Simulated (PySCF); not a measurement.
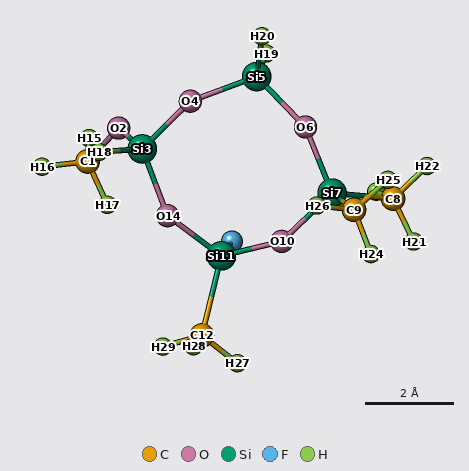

The structure (ball-and-stick view, seen at a tilt; atoms are numbered from 1 in the order of the input). Bond lengths as drawn: C–H 1.08 to 1.09 Å, C–O 1.40 Å, C–Si 1.88 to 1.90 Å, F–Si 1.62 Å, H–Si 1.45 to 1.46 Å and O–Si 1.60 to 1.64 Å.

**NMR shielding calculation, with input and output: C₄H₁₅FO₅Si₄**

The run: NMR shielding calculation of C₄H₁₅FO₅Si₄. Method and program: GIAO B97-2/6-31G* NMR shielding, non-relativistic, gas phase (PySCF 2.14.0).

The geometry comes from this level: GFN2-xTB. Figures and captions count atoms from 1; the log counts them from 0 in places.

## The input
```
{"job": {"xc": "B97-2", "basis": "6-31G*", "kind": "nmr", "pop": false}, "charge": 0, "multiplicity": 1}
C      4.077413    -0.387685     0.948286
O      3.140772     0.631672     1.169536
Si     2.153507     1.310654     0.090501
O      1.022446     2.062115     0.945837
Si    -0.340751     1.951962     1.813794
O     -1.518780     1.182745     1.019619
Si    -2.173972     0.162756    -0.063967
C     -3.087990    -1.201038     0.887105
C     -3.230027     1.169841    -1.274120
O     -1.007128    -0.550470    -0.965569
Si     0.521184    -1.014224    -1.104489
C      0.797954    -1.863640    -2.758369
F      0.803142    -2.052015     0.103732
O      1.568219     0.192672    -0.937348
H      4.369190    -0.787847     1.919594
H      4.957892     0.012019     0.440221
H      3.647040    -1.183757     0.337743
H      2.754331     2.291307    -0.792753
H     -0.097769     1.209594     3.044626
H     -0.771300     3.339118     1.924903
H     -3.580322    -1.890864     0.208858
H     -3.845336    -0.785990     1.544312
H     -2.398069    -1.777472     1.497221
H     -3.668741     0.536694    -2.038437
H     -4.040124     1.671951    -0.755909
H     -2.636306     1.929724    -1.773831
H      0.115536    -2.698096    -2.874550
H      0.638525    -1.186059    -3.589494
H      1.809553    -2.247718    -2.833641
```

The first line tells a small driver script what to run in PySCF; the rest is the geometry in Å.

Run as:
```bash
OMP_NUM_THREADS=1 python <driver script> task.json out
```

## Output
```
coarse grid: 26656 points
cycle   1  E = -1795.2972601694  dE =  2.086e+00  |g| = 1.601e+00  |ddm| = 5.108e+00
cycle   2  E = -1794.8191408540  dE =  4.781e-01  |g| = 2.246e+00  |ddm| = 2.814e+00
cycle   3  E = -1795.7701043830  dE = -9.510e-01  |g| = 1.671e-01  |ddm| = 1.795e+00
cycle   4  E = -1795.7757156470  dE = -5.611e-03  |g| = 6.210e-02  |ddm| = 1.849e-01
cycle   5  E = -1795.7765108894  dE = -7.952e-04  |g| = 1.644e-02  |ddm| = 5.111e-02
cycle   6  E = -1795.7765609370  dE = -5.005e-05  |g| = 3.353e-03  |ddm| = 1.349e-02
cycle   7  E = -1795.7765632212  dE = -2.284e-06  |g| = 7.246e-04  |ddm| = 3.035e-03
final grid: 240760 points
cycle   8  E = -1795.6499278514  dE = -4.060e-05  |g| = 1.105e-02  |ddm| = 2.577e-02
cycle   9  E = -1795.6499019038  dE =  2.595e-05  |g| = 1.639e-02  |ddm| = 1.904e-02
cycle  10  E = -1795.6499507486  dE = -4.884e-05  |g| = 7.740e-04  |ddm| = 1.141e-02
cycle  11  E = -1795.6499508814  dE = -1.328e-07  |g| = 1.540e-04  |ddm| = 6.847e-04
cycle  12  E = -1795.6499508850  dE = -3.671e-09  |g| = 8.346e-05  |ddm| = 1.673e-04
cycle  13  E = -1795.6499508864  dE = -1.323e-09  |g| = 1.532e-05  |ddm| = 6.942e-05
cycle  14  E = -1795.6499508864  dE = -4.775e-11  |g| = 2.278e-06  |ddm| = 1.493e-05
```

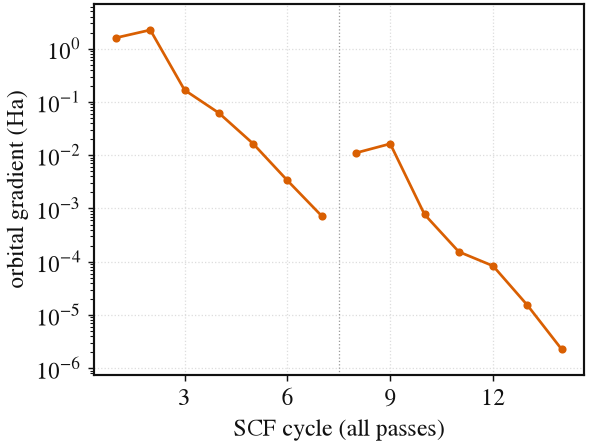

Convergence of the self-consistent field: orbital gradient against the SCF cycle. The dotted line marks the change from a coarse to the final integration grid. The first 7 cycles use a coarse grid, the final grid takes over at cycle 8, and the field converges after 14 cycles in all.

```
converged SCF energy = -1795.6499508864

GIAO shielding tensors (ppm)
atom      isotropic    diamagn.    paramagn.     s11        s22        s33       span
  0 C      145.673     243.256     -97.584    121.016    125.561    190.441     69.425
  1 O      304.109     393.837     -89.728    251.223    312.505    348.598     97.375
  2 Si     473.278     885.342    -412.064    453.421    473.799    492.614     39.193
  3 O      246.373     399.630    -153.257    187.520    269.292    282.307     94.787
  4 Si     449.109     884.582    -435.473    441.797    449.594    455.938     14.140
  5 O      244.699     402.796    -158.097    184.131    253.606    296.361    112.230
  6 Si     428.475     884.064    -455.589    404.996    412.733    467.696     62.700
  7 C      193.084     253.762     -60.678    186.991    189.409    202.852     15.861
  8 C      193.129     252.618     -59.489    187.444    189.018    202.926     15.482
  9 O      238.762     405.525    -166.763    202.599    225.261    288.427     85.829
 10 Si     463.607     886.347    -422.740    443.190    450.301    497.329     54.139
 11 C      198.122     253.115     -54.993    193.244    195.616    205.508     12.264
 12 F      327.072     476.547    -149.475    286.101    295.998    399.117    113.016
 13 O      240.767     403.397    -162.630    203.590    209.937    308.774    105.184
 14 H       28.651      29.036      -0.386     24.569     26.244     35.139     10.570
 15 H       28.712      27.285       1.427     24.483     26.080     35.574     11.090
 16 H       28.503      30.736      -2.233     22.830     29.454     33.225     10.395
 17 H       27.831      31.453      -3.622     24.201     24.526     34.767     10.566
 18 H       26.926      33.258      -6.332     23.439     24.935     32.404      8.965
 19 H       27.282      30.245      -2.963     22.824     25.077     33.945     11.121
 20 H       32.515      30.914       1.601     28.516     30.244     38.785     10.269
 21 H       32.513      29.959       2.554     28.284     29.857     39.399     11.114
 22 H       32.122      34.363      -2.241     27.527     31.388     37.450      9.922
 23 H       32.530      30.525       2.004     28.394     30.356     38.840     10.446
 24 H       32.537      29.261       3.277     28.364     29.912     39.336     10.972
 25 H       32.300      33.103      -0.804     27.884     31.195     37.820      9.936
 26 H       32.551      30.907       1.645     27.706     30.519     39.429     11.723
 27 H       32.406      31.646       0.759     27.941     30.495     38.781     10.840
 28 H       32.547      30.221       2.326     27.575     30.437     39.628     12.052
```

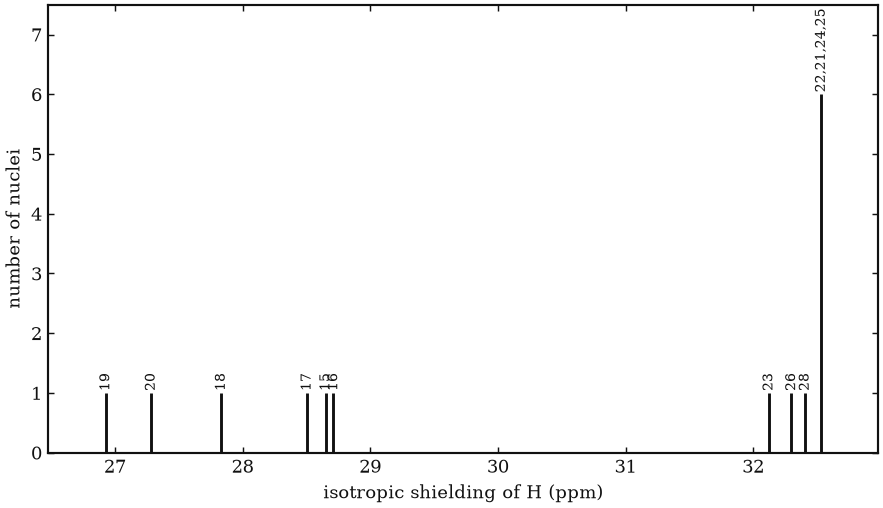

Isotropic shieldings of the hydrogen nuclei in this fixed geometry, labelled by atom number; shielding grows to the right, so chemical shift grows to the left. The least shielded is H19 (26.9 ppm), the most shielded H27 (32.6 ppm).

## Summary

```json
{"quantity": "outcome", "value": "converged"}
{"quantity": "total energy", "value": "−1795.649951 hartree"}
{"quantity": "HOMO", "value": "−7.66 eV"}
{"quantity": "LUMO", "value": "1.43 eV"}
{"quantity": "dipole moment", "value": "1.41 D"}
{"quantity": "isotropic shielding, C", "value": "145.7 to 198.1 ppm"}
{"quantity": "isotropic shielding, O", "value": "238.8 to 304.1 ppm"}
{"quantity": "isotropic shielding, Si", "value": "428.5 to 473.3 ppm"}
{"quantity": "isotropic shielding, F", "value": "327.1 ppm"}
{"quantity": "isotropic shielding, H", "value": "26.9 to 32.6 ppm"}
{"quantity": "hardware", "value": "1 CPU thread, shared host"}
{"quantity": "wall time", "value": "92 s"}
{"quantity": "peak memory", "value": "1.6 GiB"}
```

Hardware used: one thread of Arm Neoverse V1. The machine was shared with other jobs.
